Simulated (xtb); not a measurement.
# Run report: CH₆ClSi₂, frequency calculation (part 1 of 2)

CH₆ClSi₂, multiplicity 2, SMILES [SiH2]C[SiH2]Cl, computed with GFN2-xTB (xtb 6.7.1).

The geometry was optimised with GFN2-xTB.

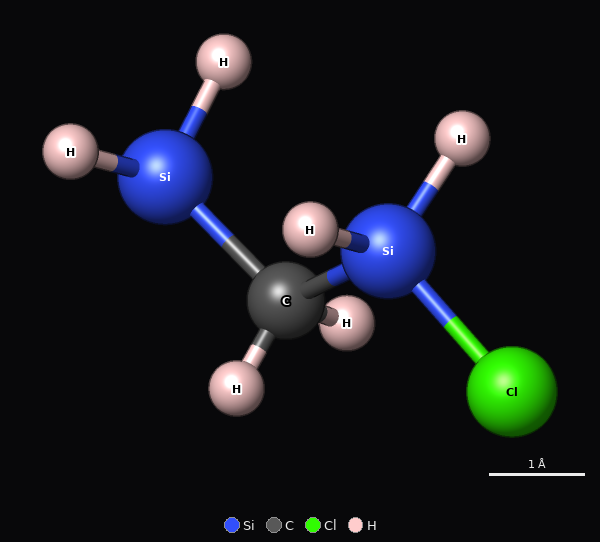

Figure 1. The input geometry (ball-and-stick view, seen at a tilt).

## The input (start.xyz)
```
10
CH6ClSi2
Si    -1.644226     0.973841     0.118934
C     -0.570164    -0.521560    -0.345554
Si     1.267356    -0.332173     0.099475
Cl     2.275755    -1.994335    -0.463201
H     -1.291419     2.176142    -0.627291
H     -1.703130     1.202161     1.558114
H     -0.659492    -0.706746    -1.417493
H     -0.964915    -1.412698     0.145717
H      1.434735    -0.184731     1.543133
H      1.855509     0.800108    -0.611834
```

## File detailed.inp
```
$hess
   step=0.005
$end
```

Run on 1 thread of Intel Xeon @ 2.50GHz (Skylake/Cascade Lake), 189 GiB of memory available, shared host.

Command:
```bash
xtb start.xyz --uhf 1 --hess --input detailed.inp > xtb.out
```

## What the program printed
```
* xtb version 6.7.1
   ID    Z sym.   atoms
    1   14 Si     1, 3
    2    6 C      2
    3   17 Cl     4
    4    1 H      5-10

           -------------------------------------------------
          |                Calculation Setup                |
           -------------------------------------------------

          program call               : xtb start.xyz --uhf 1 --hess --input detailed.inp
          coordinate file            : start.xyz
          omp threads                :                     1

           -------------------------------------------------
          |                 G F N 2 - x T B                 |
           -------------------------------------------------

      * Hamiltonian:
        H0-scaling (s, p, d)           1.850000    2.230000    2.230000
        zeta-weighting                 0.500000
      * Dispersion:
        s8                             2.700000
        a1                             0.520000
        a2                             5.000000
        s9                             5.000000
      * Repulsion:
        kExp                           1.500000    1.000000
        rExp                           1.000000
      * Coulomb:
        alpha                          2.000000
        third order                    shell-resolved
        anisotropic                    true
        a3                             3.000000
        a5                             4.000000
        cn-shift                       1.200000
        cn-exp                         4.000000
        max-rad                        5.000000

          ...................................................
          :                      SETUP                      :
          :.................................................:
          :  # basis functions                  40          :
          :  # atomic orbitals                  37          :
          :  # shells                           17          :
          :  # electrons                        25          :
          :  max. iterations                   250          :
          :  Hamiltonian                  GFN2-xTB          :
          :  restarted?                      false          :
          :  GBSA solvation                  false          :
          :  PC potential                    false          :
          :  electronic temp.          300.0000000     K    :
          :  accuracy                    1.0000000          :
          :  -> integral cutoff          0.2500000E+02      :
          :  -> integral neglect         0.1000000E-07      :
          :  -> SCF convergence          0.1000000E-05 Eh   :
          :  -> wf. convergence          0.1000000E-03 e    :
          :  Broyden damping             0.4000000          :
          :  net charge                          0          :
          :  unpaired electrons                  1          :
          ...................................................

 iter      E             dE          RMSdq      gap      omega  full diag
   1    -13.1777473 -0.131777E+02  0.633E+00    2.97       0.0  T
   2    -13.2757475 -0.980002E-01  0.275E+00    2.08       1.0  T
   3    -13.2812137 -0.546624E-02  0.236E+00    2.71       1.0  T
   4    -13.2857998 -0.458608E-02  0.906E-01    2.49       1.0  T
   5    -13.2857698  0.300297E-04  0.539E-01    2.53       1.0  T
   6    -13.2859802 -0.210437E-03  0.165E-01    2.49       1.0  T
   7    -13.2860163 -0.360551E-04  0.905E-02    2.48       1.0  T
   8    -13.2860230 -0.668540E-05  0.310E-02    2.50       1.0  T
   9    -13.2860243 -0.136231E-05  0.203E-02    2.49       1.6  T
  10    -13.2860257 -0.135386E-05  0.968E-03    2.50       3.3  T
  11    -13.2860259 -0.268472E-06  0.686E-03    2.50       4.6  T
  12    -13.2860260 -0.803439E-07  0.426E-03    2.50       7.4  T
  13    -13.2860260 -0.149062E-07  0.126E-03    2.50      25.2  T
  14    -13.2860260 -0.645347E-08  0.538E-04    2.50      58.8  T
  15    -13.2860260 -0.496710E-09  0.280E-04    2.50     113.1  T

   *** convergence criteria satisfied after 15 iterations ***

         #    Occupation            Energy/Eh            Energy/eV
      -------------------------------------------------------------
         1        2.0000           -1.0509819             -28.5987
       ...           ...                  ...                  ...
         7        2.0000           -0.4500711             -12.2471
         8        2.0000           -0.4404505             -11.9853
         9        2.0000           -0.4278132             -11.6414
        10        2.0000           -0.4220405             -11.4843
        11        2.0000           -0.4184199             -11.3858
        12        2.0000           -0.4052413             -11.0272
        13        1.0000           -0.2824115              -7.6848 (HOMO)
        14                         -0.1906958              -5.1891 (LUMO)
        15                         -0.1801054              -4.9009
        16                         -0.1741860              -4.7398
        17                         -0.1599464              -4.3524
        18                         -0.1478908              -4.0243
       ...                                ...                  ...
        37                          0.7960831              21.6625
      -------------------------------------------------------------
                  HL-Gap            0.0917157 Eh            2.4957 eV
             Fermi-level           -0.2901900 Eh           -7.8965 eV

 SCC (total)                   0 d,  0 h,  0 min,  0.027 sec
 SCC setup                      ...        0 min,  0.000 sec (  0.540%)
 Dispersion                     ...        0 min,  0.000 sec (  0.251%)
 classical contributions        ...        0 min,  0.000 sec (  0.096%)
 integral evaluation            ...        0 min,  0.003 sec (  9.567%)
 iterations                     ...        0 min,  0.019 sec ( 69.034%)
 molecular gradient             ...        0 min,  0.005 sec ( 19.364%)
 printout                       ...        0 min,  0.000 sec (  1.081%)

         :::::::::::::::::::::::::::::::::::::::::::::::::::::
         ::                     SUMMARY                     ::
         :::::::::::::::::::::::::::::::::::::::::::::::::::::
         :: total energy             -13.184069045254 Eh    ::
         :: gradient norm              0.000019283552 Eh/a0 ::
         :: HOMO-LUMO gap              2.495709925082 eV    ::
         ::.................................................::
         :: SCC energy               -13.286020393322 Eh    ::
         :: -> isotropic ES            0.026268175697 Eh    ::
         :: -> anisotropic ES          0.000851016136 Eh    ::
         :: -> anisotropic XC          0.004627924715 Eh    ::
         :: -> dispersion             -0.007555142529 Eh    ::
         :: repulsion energy           0.101951348068 Eh    ::
         :: add. restraining           0.000000000000 Eh    ::
         :: total charge               0.000000000000 e     ::
         :::::::::::::::::::::::::::::::::::::::::::::::::::::

           -------------------------------------------------
          |                Numerical Hessian                |
           -------------------------------------------------
step length          :   0.00500
SCC accuracy         :   0.30000
Hessian scale factor :   1.00000
frozen atoms in %    :   0.00000    0
RMS gradient         :   0.00002
estimated CPU  time      0.01 min

writing file <hessian>.

 projected vibrational frequencies (cm⁻¹)
eigval :       -0.00    -0.00    -0.00     0.00     0.00     0.00
eigval :       44.18   114.83   120.38   180.91   442.65   470.16
eigval :      489.50   534.81   579.70   683.82   709.24   711.51
eigval :      747.12   782.73   798.74  1025.31  1135.88  1446.16
eigval :     2258.55  2280.55  2285.07  2299.17  2961.74  2972.77
           -------------------------------------------------
          |                Property Printout                |
           -------------------------------------------------

    * Orbital Energies and Occupations

         #    Occupation            Energy/Eh            Energy/eV
      -------------------------------------------------------------
         1        2.0000           -1.0509816             -28.5987
         2        2.0000           -0.7252890             -19.7361
         3        2.0000           -0.6828525             -18.5814
         4        2.0000           -0.5496694             -14.9573
         5        2.0000           -0.4775937             -12.9960
         6        2.0000           -0.4551735             -12.3859
         7        2.0000           -0.4500720             -12.2471
         8        2.0000           -0.4404513             -11.9853
         9        2.0000           -0.4278131             -11.6414
        10        2.0000           -0.4220408             -11.4843
        11        2.0000           -0.4184202             -11.3858
        12        2.0000           -0.4052417             -11.0272
        13        1.0000           -0.2824119              -7.6848 (HOMO)
        14                         -0.1906976              -5.1891 (LUMO)
        15                         -0.1801073              -4.9010
        16                         -0.1741872              -4.7399
        17                         -0.1599469              -4.3524
        18                         -0.1478921              -4.0243
        19                         -0.1250637              -3.4032
        20                         -0.0721634              -1.9637
        21                         -0.0585604              -1.5935
        22                         -0.0512165              -1.3937
        23                         -0.0375246              -1.0211
        24                          0.0057405               0.1562
       ...                                ...                  ...
        37                          0.7960816              21.6625
      -------------------------------------------------------------
                  HL-Gap            0.0917143 Eh            2.4957 eV
             Fermi-level           -0.2901908 Eh           -7.8965 eV
```

Timing: the xtb run behind this (10 atoms in its input) took 0.92 s on one thread of Intel Xeon at 2.5 GHz (Skylake/Cascade Lake). The machine was shared, so the time is rough.
